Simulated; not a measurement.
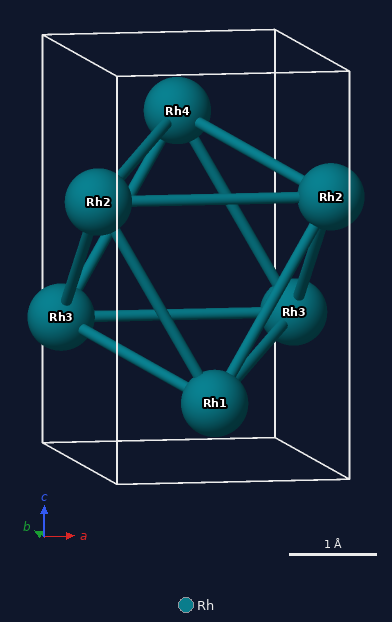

**Figure 1.** The structure (ball-and-stick view of the cell of the calculation, seen slightly off an axis; atoms are numbered from 1 in the order of the input). An atom can appear more than once, as a periodic image.

Single-point calculation of Rh

The run: single-point calculation of Rh (P6₃/mmc, 4 atoms in the cell). Method and program: DFT, PBE, dispersion d4, plane waves, PAW, no spin polarisation.

Figures and captions count atoms from 1; the log counts them from 0 in places.

The input
```yaml
crystal:
  lattice:
    - [-1.3627865838, 2.3604156031, 0.0]
    - [0.0, 0.0, 4.3908388266]
    - [4.0883597515, 2.360415603, 0.0]
  atoms:
    - { symbol: Rh, position: [0.5, 0.25, 0.166666667] }
    - { symbol: Rh, position: [0.0, 0.25, 0.666666667] }
    - { symbol: Rh, position: [0.0, 0.75, 0.333333333] }
    - { symbol: Rh, position: [0.5, 0.75, 0.833333333] }
kpoints:
  mp_grid: { grid: [13, 8, 8], shift: [0.5, 0.5, 0.5] }
scf:
  occupations: { method: fermi_dirac, width: 0.1 }
hamiltonian:
  xc: pbe
  pseudopotentials: { kind: paw }
  dispersion: d4
output:
  forces: true
  stress: true
  eigenvalues: true
```

Launch command:
```bash
dft run input.yaml --threads 3 --pin off --max-ram 8192MiB --backend cpu --events-out ev --progress --plain --runs-dir out
```

The program's output
```
Engine: dft, aarch64-unknown-linux-gnu
Pseudopotentials: kind: paw
Pseudopotential: Rh, paw, valence charge 17, recommended cutoff 420 eV (normal), Rh.paw
Functional definition: PBE
  parameter kappa = 0.804
  parameter beta = 0.06672455060314922
  exchange = pbe_x(kappa = kappa, mu = beta*pi^2/3)
  correlation = pbe_c(beta = beta)
Crystal: 4 atoms, lattice volume = 56.497 Å³
Basis set: ecut = 420 eV, 1105 PW (Γ), exchange–correlation on 40×60×64 points (8 copies of the dense FFT grid, shifted against one another)
Bands: 41, of which v1, the nominal top of the filled ones, is band 34 counted from 1 (33 counted from 0)
Symmetry: 16 space group operations
Space group: P63/mmc (ITA 194), of the structure as read, at distance tolerance 3.8e-5 Å
k-points: 112 of 832
Non-local potential: Rh, projectors of the file, l = 0: 3, l = 1: 2, l = 2: 2, l = 3: 1
PAW form: soft (Blöchl's): semilocal exchange-correlation on the pseudo side does not see the compensation charge
PAW one-centre angular grid: Rh, 590 points (default); XC on 64 Gauss nodes
Initial density: superposition of atomic densities (neutral atoms: chi_scale 0, normalization atom), corrected by the library's trained network
Initial wavefunctions: pseudopotential atomic-orbital guess
Functional: x = pbe(κ = 0.804, μ = 0.2195149727645171), c = pbe(β = 0.06672455060314922)
SCF iter   1: F=—  HF=-25614.807626 eV  |F-HF|=—  |Δ(HF+E_count)|=         —  Δρ=6.85e-3  dr2=4.37e-3  ethr=1.77e-3  ⟨swp⟩=5.4  Hψ=14769  notcnv=0
preconditioner: auto → Kerker (q_TF=auto, 2.814 Å⁻¹)  [metal: Δε(μ)=0.014 eV  Ē_g=6.351 eV  σ=0.100 eV  W_gap=0.03  n_scr=20 (ndim 8)  ℏωp=29.6 eV  f_vac=0.000  D(μ)=6.83/eV (n_scr^D=92)]
SCF iter   2: F=—  HF=-25614.813098 eV  |F-HF|=—  |Δ(HF+E_count)|=   5.47e-3  Δρ=3.85e-3  dr2=1.50e-3  ethr=6.42e-6  ⟨swp⟩=2.0  Hψ=7140  notcnv=0
SCF iter   3: F=—  HF=-25614.814392 eV  |F-HF|=—  |Δ(HF+E_count)|=   1.29e-3  Δρ=3.49e-4  dr2=3.13e-5  ethr=2.21e-6  ⟨swp⟩=2.0  Hψ=6213  notcnv=0
SCF iter   4: F=—  HF=-25614.814470 eV  |F-HF|=—  |Δ(HF+E_count)|=   7.82e-5  Δρ=1.61e-4  dr2=4.57e-6  ethr=4.60e-8  ⟨swp⟩=2.2  Hψ=6993  notcnv=0
SCF iter   5: F=—  HF=-25614.814473 eV  |F-HF|=—  |Δ(HF+E_count)|=   2.50e-6  Δρ=2.16e-5  dr2=2.00e-7  ethr=6.73e-9  ⟨swp⟩=2.0  Hψ=6549  notcnv=0
SCF iter   6: F=-25614.814473 eV  HF=-25614.814473 eV  |F-HF|=6.61e-9  |Δ(HF+E_count)|=   3.84e-9  Δρ=4.78e-6  dr2=1.11e-8  ethr=1.47e-10  ⟨swp⟩=4.4  Hψ=14696  notcnv=0
SCF 1 converged in 6 iterations: F = -25614.814473 eV  dr2 = 1.11e-8
  greatest PAW one-centre occupation: 1.000 electrons in one spin orbital (limit 2), on the Rh atom at site 3 (counted from 0), in its partial waves of l = 0
```

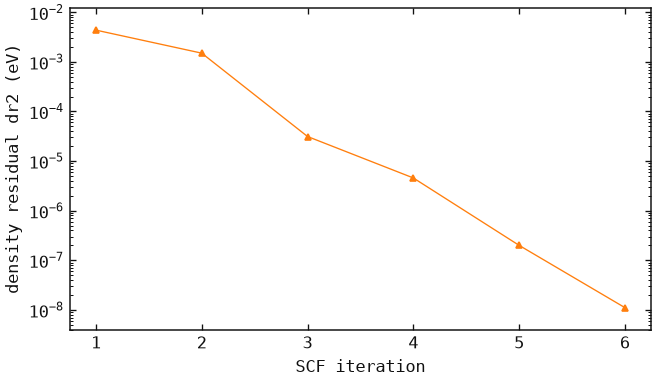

**Figure 2.** Convergence of the self-consistent field: density residual dr2 against the SCF iteration. The residual falls at every step.

```
SCF converged after 6 iterations
Free energy (F): -25614.814473 eV
Harris-Foulkes:  -25614.814473 eV  (|F-HF|=6.61e-9)
Internal energy: -25614.586441 eV  (E = F + TS)
E sigma→0 (E₀):  -25614.700457 eV
Entropy (-TS):   -0.228032 eV (-57.008 meV/atom)
Fermi energy:    21.719222 eV
--- Per-component energies (eV) ---
  E_band       = -384.344994
  E_kinetic    = 2291.153959
  E_local      = -6388.574871  (includes V_loc(G=0)·N_el)
  E_nonlocal   = 1418.769862
  E_hartree    = 2245.892279
  E_xc         = -886.751503
  E_vxc        = -1113.126326  (∫ρ·V_xc dr)
  E_paw        = -14347.645876  (= ΣΔE_a)
  E_vpaw       = -1084.364125  (= ΣTr[D̂ρ^β])
  E_aug_tail   = 0.003470  (compensation charges beyond the density's cutoff)
  E_ewald      = -9944.135651
  E_disp       = -3.298110  (pairwise vdW)
  E_smearing   = -0.228032  (= −TS)
  E_closure    = -0.000000  (closes the sum)
  Σ components = -25614.814473   (vs F -25614.814473, Δ=0.00e0)
--- Forces (eV/Å), atoms counted from 1 ---
  atom   1  Rh    -0.00534006    -0.00308309    -0.00000000
  atom   2  Rh    -0.00534006    -0.00308309    -0.00000000
  atom   3  Rh     0.00534006     0.00308309    -0.00000000
  atom   4  Rh     0.00534006     0.00308309    -0.00000000
  max |Σ_I F_I| component: 2.60e-18 eV/Å
--- Stress (GPa, compression-positive) ---
       -8.700104      -0.110110      -0.000000
       -0.110110      -8.572961       0.000000
       -0.000000      -0.000000      -8.266269
  P = ⅓ Tr σ = -8.5131 GPa (-85.131 kbar)
--- Band table (eV; the first three rows and the last of 112) ---
  k-point 0: bands = ["-57.1398", "-57.0443", "-57.0362", "-57.0092", "-25.3328", "-25.2341", "-25.1253", "-25.0409", "-24.8925", "-24.8174", "-24.7524", "-24.7456", "-24.7329", "-24.6638", "-24.6510", "-24.6453", "13.9737", "15.8007", "15.9031", "16.1709", "16.6861", "18.5595", "18.6010", "18.7795", "18.8412", "18.9260", "19.2677", "19.3486", "19.5773", "19.8595", "19.8727", "19.9098", "21.2535", "21.8747", "22.0707", "22.2636", "22.3315", "23.0432", "24.3457", "27.0973", "30.3475"]
  k-point 1: bands = ["-57.1334", "-57.0536", "-57.0334", "-57.0093", "-25.3167", "-25.2006", "-25.0954", "-25.0688", "-24.8815", "-24.7926", "-24.7882", "-24.7584", "-24.7259", "-24.6959", "-24.6624", "-24.6512", "14.2369", "15.9915", "16.0011", "16.2798", "16.7771", "18.3619", "18.5934", "18.7548", "19.0322", "19.0860", "19.1574", "19.4368", "19.5245", "19.6533", "19.6723", "19.7368", "20.5323", "21.7973", "21.9317", "21.9368", "22.2726", "23.0486", "24.1625", "28.6448", "30.3408"]
  k-point 2: bands = ["-57.1214", "-57.0688", "-57.0282", "-57.0114", "-25.2861", "-25.1607", "-25.0986", "-25.0275", "-24.8608", "-24.8536", "-24.7886", "-24.7586", "-24.7549", "-24.7131", "-24.6770", "-24.6632", "14.7274", "16.1171", "16.3035", "16.3906", "17.0229", "18.0819", "18.4381", "18.7873", "18.8327", "19.0075", "19.1523", "19.3065", "19.5062", "19.5373", "19.6054", "19.9270", "20.1228", "21.2861", "21.3016", "21.8879", "22.0296", "22.2679", "25.4859", "29.0777", "30.3454"]
  k-point 111: bands = ["-57.0298", "-57.0298", "-57.0230", "-57.0230", "-25.2887", "-25.2887", "-25.2629", "-25.2629", "-24.8589", "-24.8589", "-24.8235", "-24.8235", "-24.8204", "-24.8204", "-24.7906", "-24.7906", "15.7762", "15.7762", "16.0360", "16.0360", "17.0486", "17.0486", "17.2902", "17.2902", "19.7173", "19.7173", "20.4280", "20.4280", "20.9132", "20.9132", "21.8420", "21.8420", "22.2240", "22.2240", "22.2766", "22.2766", "23.9660", "23.9660", "24.9398", "24.9398", "30.7943"]
```

Summary

| quantity | value |
| --- | --- |
| outcome | converged |
| space group (tolerance 0.01 Å) | P6₃/mmc (194) |
| electrons treated | 68 |
| free energy | −25614.8145 eV |
| Fermi energy | 21.719 eV |
| pressure | −8.51 GPa |
| largest force (length of the vector) | 0.006 eV/Å |
| hardware | 3 threads of Arm Neoverse N1, 16 GiB of memory available, shared host |
| wall time | 5.5 s (CPU time 16 s) |
| peak memory | 0.49 GiB |

Notes

Settings chosen away from the usual ones: kpoints.mp_grid.shift = [0.5, 0.5, 0.5], hamiltonian.dispersion = "d4". The cell is under a tension of 8.5 GPa at this level, so it is not at its equilibrium volume.
